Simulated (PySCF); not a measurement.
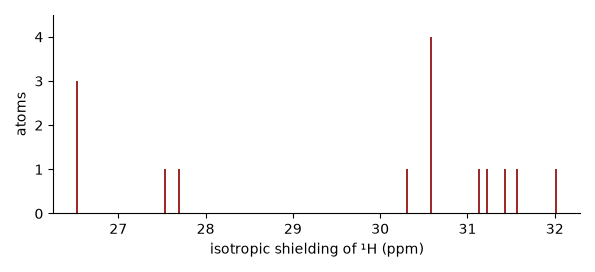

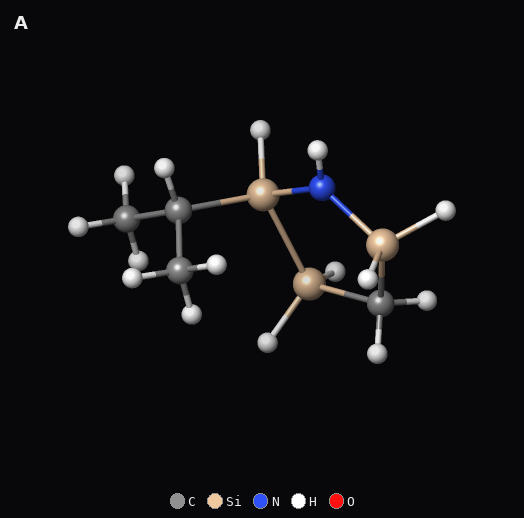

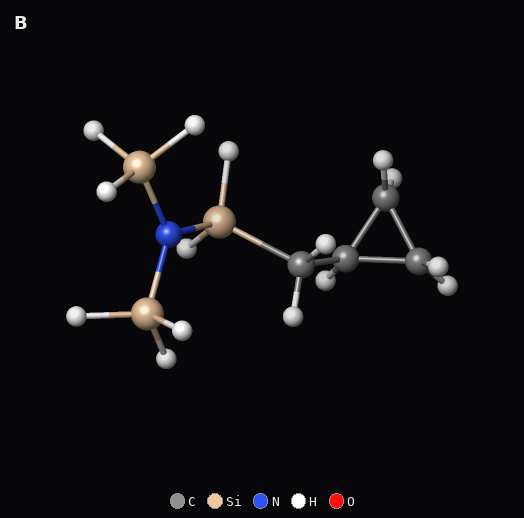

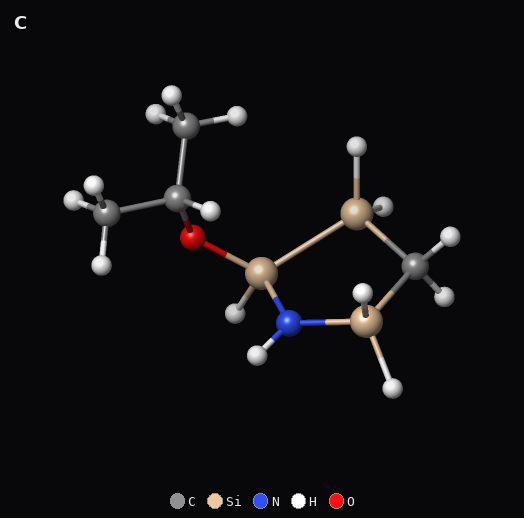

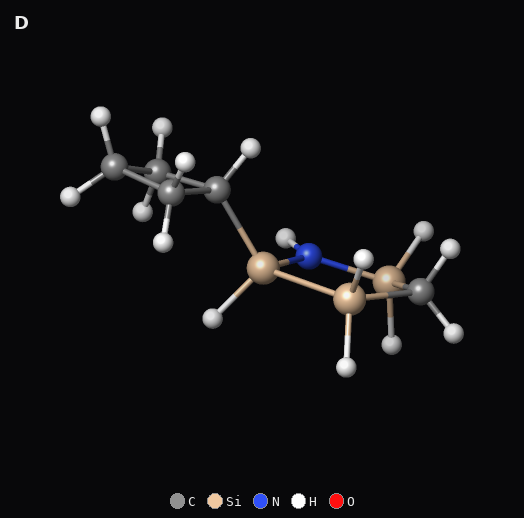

The sticks are computed shieldings of one of the molecules, for one fixed geometry (GFN2-xTB) with near-equal lines merged to their mean. Low shielding means a high chemical shift. Method: GIAO PBE0/pcSseg-1 NMR shielding, non-relativistic, gas phase (PySCF 2.14.0).

Match the spectrum to a structure.

Answer. A, `CC(C)[Si@H]1N[SiH2]C[SiH2]1`. Its 15 H atoms give lines at 26.53 (3 atoms), 27.53, 27.70, 30.31, 30.59 (4 atoms), 31.14, 31.22, 31.43, 31.57, 32.02 ppm.

The geometry is semi-empirical. Around Si such bond lengths and angles can be off by a tenth of an ångström or more and by several degrees, and values that hang on the shape move with them.

Cost: 4 timed runs behind this (PBE0/pcSseg-1 NMR shielding; inputs of 23 to 24 atoms) took 97 s to 2 min of wall time each, on one thread of Arm Neoverse N1. The hosts were shared with other jobs.
